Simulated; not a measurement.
# I(V) of Mg(0001) / 4.0 Å vacuum / Zr(0001), part 2 of 2

Do two unlike metals across vacuum rectify? Test case: Mg(0001) / 4.0 Å vacuum / Zr(0001).

unnamed code; plane-wave DFT, PBE, PAW files; density and current solved under bias between two reservoirs (Landauer), atoms on ideal sites; PAW set soft_1.

So far: The structure; Current against voltage.

## 2. Current against voltage (continued)

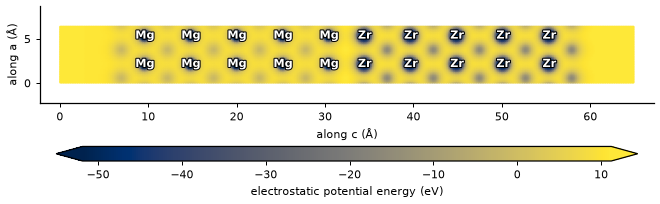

Electrostatic potential energy in the ca plane at fractional y = 0.333, with atoms of Mg and Zr within 0.2 Å of it. With pseudopotentials it is smooth inside the atoms' cores, unlike the true potential.

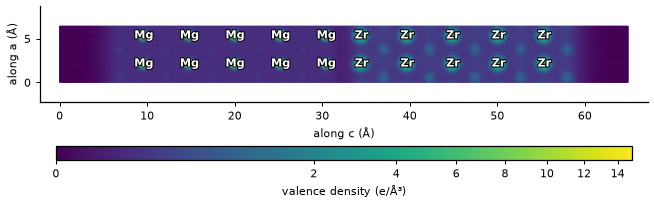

Valence density in the ca plane at fractional y = 0.333, with atoms of Mg and Zr within 0.2 Å of it. It is the smooth field of the valence electrons, not physical close to the nuclei. The colour scale is stretched toward low values.

The biased cycles converged, and the potential of a lead differs from one period to the next by at most 130 meV, more than the few hundredths of an eV wanted.

By hand: at 0.6 V the transmission averages 0.221 per spin between −V/2 and V/2, so I ≈ G0 T V = 7.748×10⁻⁵ S × 0.221 × 0.6 V = 1.0e-5 A, against 1.0e-5 A from the program's sum.

## 3. Slope of the curve

This step: plane-wave DFT, PBE, PAW files; density and current solved under bias between two reservoirs (Landauer), differences of the sweep; PAW set soft_1.

The dI/dV by differences by bias:

| bias (V) | dI/dV by differences (G0 a cell) |
| --- | --- |
| -0.450 | 0.220 |
| -0.150 | 0.135 |
| 0.150 | 0.192 |
| 0.450 | 0.248 |

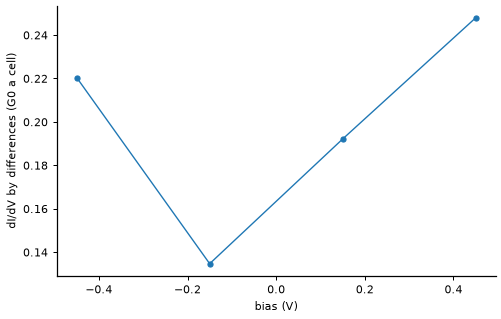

dI/dV by differences, plotted against bias.

Rectification, by row:

| \|V\| (V) | I(+V) / \|I(-V)\| |
| --- | --- |
| 0.3 | 1.427 |
| 0.6 | 1.239 |

## 4. The same junction, with changed settings

A repeat with other settings, which the program refuses.

This step: plane-wave DFT, PBE, PAW files; density and current solved under bias between two reservoirs (Landauer), atoms on ideal sites; changed: kpoints.mp_grid.shift = [0.5, 0.5, 0.0], hamiltonian.hubbard = {"sites": [{"species": "Zr", "l": "d", "u_eff": 2.0}], "double_counting": "fll"}, scf.occupations.method = "methfessel_paxton", scf.occupations.width = 0.025.

File input.yaml:

```yaml
crystal:
  lattice:
    - [3.20927, 0.0, 0.0]
    - [-1.604635, 2.7793093476, 0.0]
    - [0.0, 0.0, 64.9372344885]
  atoms:
    - { symbol: Mg, position: [0.3333333333, 0.6666666667, 0.1077963984] }
    - { symbol: Mg, position: [0.6666666667, 0.3333333333, 0.147914599] }
    - { symbol: Mg, position: [0.3333333333, 0.6666666667, 0.1880327996] }
    - { symbol: Mg, position: [0.6666666667, 0.3333333333, 0.2281510002] }
    - { symbol: Mg, position: [0.3333333333, 0.6666666667, 0.2682692008] }
    - { symbol: Mg, position: [0.6666666667, 0.3333333333, 0.3083874014] }
    - { symbol: Mg, position: [0.3333333333, 0.6666666667, 0.348505602] }
    - { symbol: Mg, position: [0.6666666667, 0.3333333333, 0.3886238026] }
    - { symbol: Mg, position: [0.3333333333, 0.6666666667, 0.4287420032] }
    - { symbol: Mg, position: [0.6666666667, 0.3333333333, 0.4688602039] }
    - { symbol: Zr, position: [0.6666666667, 0.3333333333, 0.5304581458] }
    - { symbol: Zr, position: [0.3333333333, 0.6666666667, 0.5706520853] }
    - { symbol: Zr, position: [0.6666666667, 0.3333333333, 0.6108460249] }
    - { symbol: Zr, position: [0.3333333333, 0.6666666667, 0.6510399644] }
    - { symbol: Zr, position: [0.6666666667, 0.3333333333, 0.6912339039] }
    - { symbol: Zr, position: [0.3333333333, 0.6666666667, 0.7314278435] }
    - { symbol: Zr, position: [0.6666666667, 0.3333333333, 0.771621783] }
    - { symbol: Zr, position: [0.3333333333, 0.6666666667, 0.8118157225] }
    - { symbol: Zr, position: [0.6666666667, 0.3333333333, 0.8520096621] }
    - { symbol: Zr, position: [0.3333333333, 0.6666666667, 0.8922036016] }
kpoints:
  mp_grid: { grid: [7, 7, 1], shift: [0.5, 0.5, 0.0] }
hamiltonian:
  xc: pbe
  hubbard: { sites: [{ species: Zr, l: d, u_eff: 2.0 }], double_counting: fll }
  pseudopotentials: { kind: paw, paw: { folder: soft_1 } }
scf:
  occupations: { method: methfessel_paxton, width: 0.025 }
  max_iter: 80
output:
  current_voltage:
    leads: [[4, 6], [14, 16]]
    bias: [0.3, -0.3, 0.6, -0.6]
    kmesh: [16, 16]
    de: 0.036
    electrode_ends: [9, 10]
  write_potential: true
  write_density: true
  volumetric_format: npy
```

Run with:

```bash
dft run input.yaml --threads 4 --pin off --max-ram 15360MiB --backend cpu --events-out ev --progress --plain --runs-dir out
```

Numbers of over 12 decimals in the logs are rounded to 6 here.

The program printed:

```text
Error: output.current_voltage with hamiltonian.hubbard — under bias the Hubbard occupations are kept to the symmetry of the cell at no bias, whose operations and time reversal a current can break; remove hamiltonian.hubbard, or drop output.current_voltage
```

Wall time 0.02 s (4 threads of Arm Neoverse V2, shared host); peak memory 0.031 GiB.

The input was rejected at the start.

The program's message: “Error: output.current_voltage with hamiltonian.hubbard — under bias the Hubbard occupations are kept to the symmetry of the cell at no bias, whose operations and time reversal a current can break; rem …”

## 5. Outcome

| Item | Value |
| --- | --- |
| conductance at 0 V | 1.5e14 S/m² |
| current density at -0.6 V | -9.25e13 A/m² |
| current density at -0.3 V | -3.51e13 A/m² |
| current density at 0.3 V | 5.01e13 A/m² |
| current density at 0.6 V | 1.15e14 A/m² |
| voltage drop at 0.6 V | 0.382 V |

**Reading.** The junction passes 1.1e14 A/m² at 0.6 V and has a conductance of 1.5e14 S/m² at 0 V. With 0.17 G0 per surface cell the junction lies between tunnelling and contact. 63.6 % of the bias falls between the cuts in the two leads at 0.6 V, the rest at the reservoirs. From 0.3 to 0.6 V in size, I/V changes by a factor of 1.1 on the positive branch (near linear) and 1.3 on the negative one (superlinear). At ±0.6 V the current is 1.2 times larger when the lower lead has the higher Fermi level, and the half mesh gives the same sense (1.2). The leads' potential fails to repeat by up to 130 meV, more than the few hundredths of an eV wanted. On every other k-point the current differs by up to 17 % (at -0.3 V), so the mesh isn't converged. Zr(0001) is compressed by 0.70 % in plane to fit Mg(0001), at its own atomic volume.

[Logs are printed without paths, hosts, clocks, repeated set-up lines and the standing remarks that a program may print on its own settings, such as how far it seeks lower states.]

[Hosts, paths, dates, database ids (printed as entryN), source tags and the programs' standing remarks are cut or masked in the printed files.]
